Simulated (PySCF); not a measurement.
# C₅H₁₃N (n-butylmethylamine): what the fields show

The calculation's input:

```
{"job": {"kind": "nmr", "xc": "PBE0", "basis": "pcSseg-1"}, "charge": 0, "multiplicity": 1}
C     -2.974342     0.748175    -0.179738
C     -1.552299     0.562945    -0.684460
C     -0.588699     0.085919     0.391969
C      0.828468    -0.127442    -0.110466
N      1.721080    -0.514586     0.953827
C      3.080300    -0.733506     0.533892
H     -3.646571     1.101724    -0.976231
H     -3.013609     1.483252     0.640205
H     -3.386768    -0.197270     0.208304
H     -1.181746     1.514674    -1.104972
H     -1.547443    -0.155459    -1.523429
H     -0.966360    -0.860434     0.823624
H     -0.558018     0.808442     1.225338
H      0.812847    -0.858340    -0.954277
H      1.204445     0.816411    -0.547368
H      1.358871    -1.342124     1.422087
H      3.513037     0.209589     0.159716
H      3.201013    -1.486634    -0.277307
H      3.695840    -1.055394     1.387645
```

Launched as:

```sh
OMP_NUM_THREADS=1 python probes_run.py task.json out
```

Geometry: PBE0-D3(BJ)/def2-SVP.

Theory: PBE0/pcSseg-1, SCF density, gas phase, non-relativistic (PySCF).

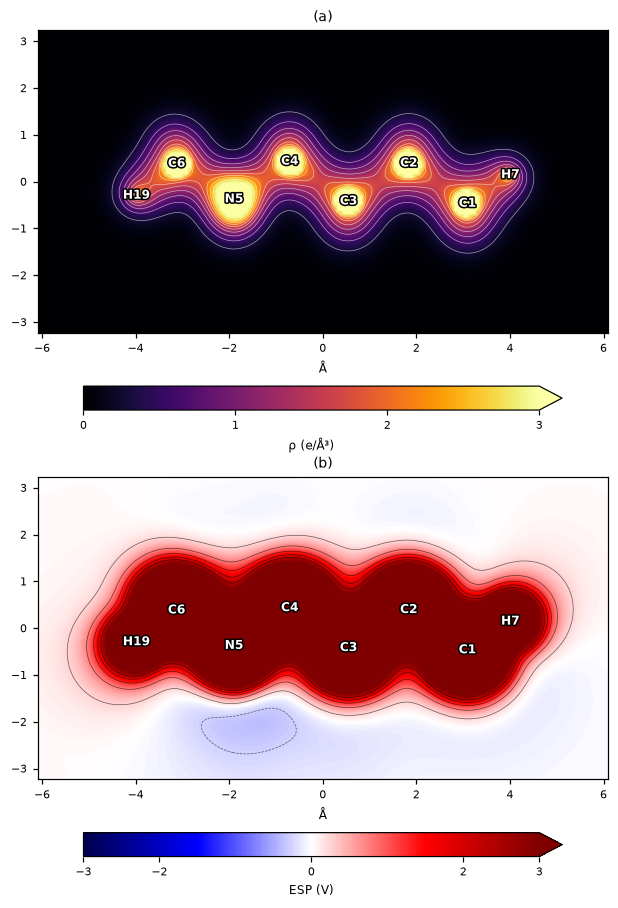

Figure 1. (a) electron density; (b) electrostatic potential on the plane of atoms C2, C3 and C4.

What do the fields say about this system?

Answer. Atoms in the plane: C, N and H.
C–N (1.44 Å): ρ at the midpoint is about 2 e/Å³.
C–C (1.52 Å): ρ at the midpoint is about 1.7 e/Å³.
C–H (1.10 Å): the density is about 1.9 e/Å³ at the midpoint.
In this plane, outside the dense part of the molecule, the potential is most negative (−0.4 V) near H16, which lies off the plane.

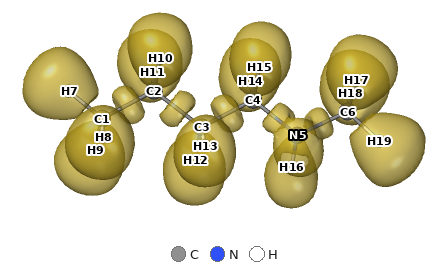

Figure 2. Isosurface of the electron localisation function at 0.75 (yellow), seen across its widest extent. Core shells and regions of very low density are left out.

What do the ELF domains correspond to?

Answer. The ELF exceeds this value in three regions between bonded C–C atoms (shared pairs), twelve regions around hydrogen nuclei and one joined region spread over several atoms (H, N), in which their bonds and any lone pairs are merged. Along the contacts the grid gives the following. C–N (1.44 Å): the ELF peaks at about 0.95 between the atoms: a covalent bond. C–C (1.52 Å): the ELF peaks at about 0.95 between the atoms (a shared electron pair).

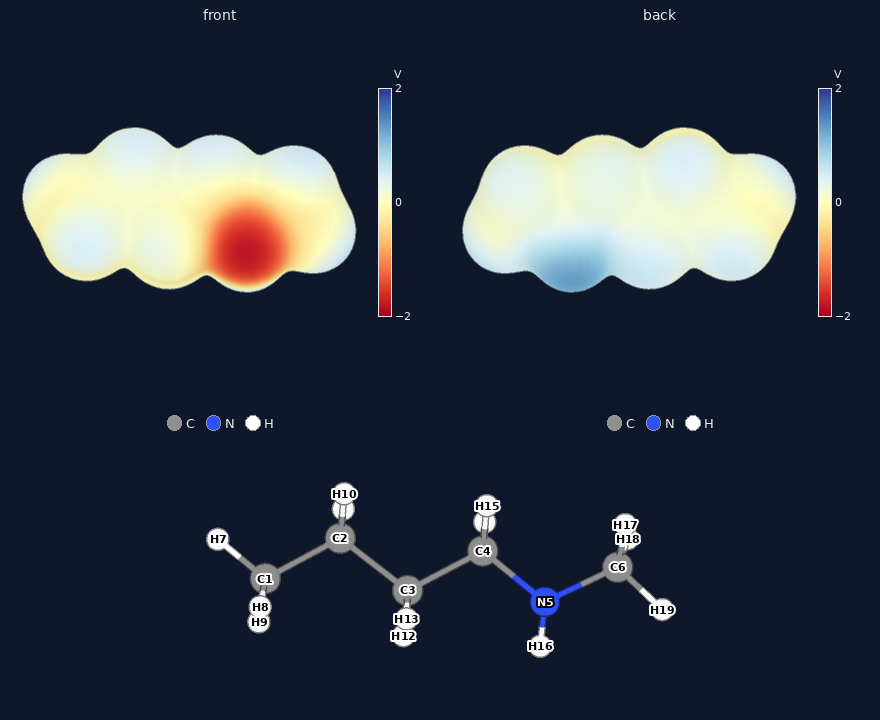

Figure 3. The electrostatic potential painted on the density surface at 0.002 e/bohr³, seen from the front and from behind; the colour scale runs from red (negative) to blue (positive). The bare structure is drawn below in the same view.

Where is the surface potential most negative and most positive?

Answer. The most negative region (about −1.8 V, or −42 kcal/mol for a unit charge) lies over N5, the most positive (about +1.2 V, or +28 kcal/mol for a unit charge) over H16. N5 is a likely acceptor of a hydrogen bond.

The PBE0/pcSseg-1 NMR shielding run behind this (19 atoms in its input) took 24 s of wall time on one thread of Arm Neoverse V1, with a peak memory of 0.95 GiB. The host was shared with other jobs, which can slow a run.
